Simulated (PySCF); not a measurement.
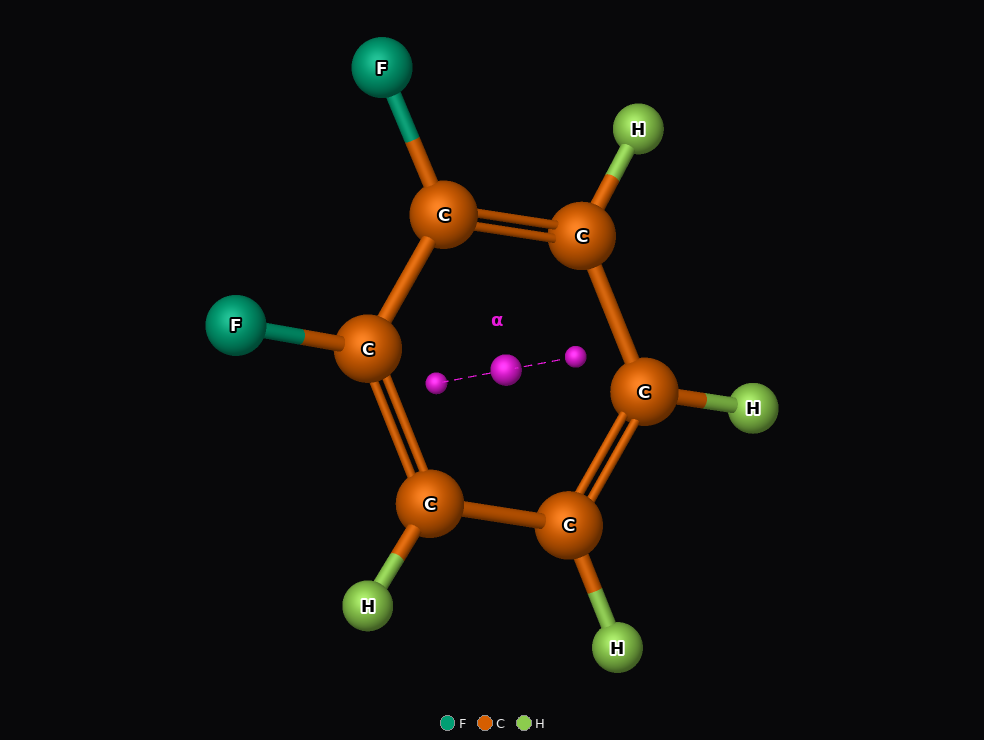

The small points mark where nucleus-independent chemical shifts (NICS) were computed: at the centre of each lettered ring and 1 Å above and below it. The computed structure is the end point of a PBE0-D3(BJ)/def2-SVP optimisation. No frequency run is at hand to confirm it as a minimum. Level of theory: GIAO PBE0/pcSseg-1 NMR shielding, non-relativistic, gas phase (PySCF 2.14.0).

Give NICS(0), NICS(1) and the out-of-plane component NICS(1)zz for each ring (means of the two sides).

| ring | members | NICS(0) | NICS(1) | NICS(1)zz |
| --- | --- | --- | --- | --- |
| α | C6 | −11.8 | −11.6 | −27.7 |

Values in ppm.

**What do the values say about the ring currents?**

Ring α: diatropic, as in an aromatic ring. NICS is one index among several.

Time and hardware: the PBE0/pcSseg-1 NMR shielding run behind this (12 atoms in its input) needed 15 s of wall time on one thread (processor not recorded).
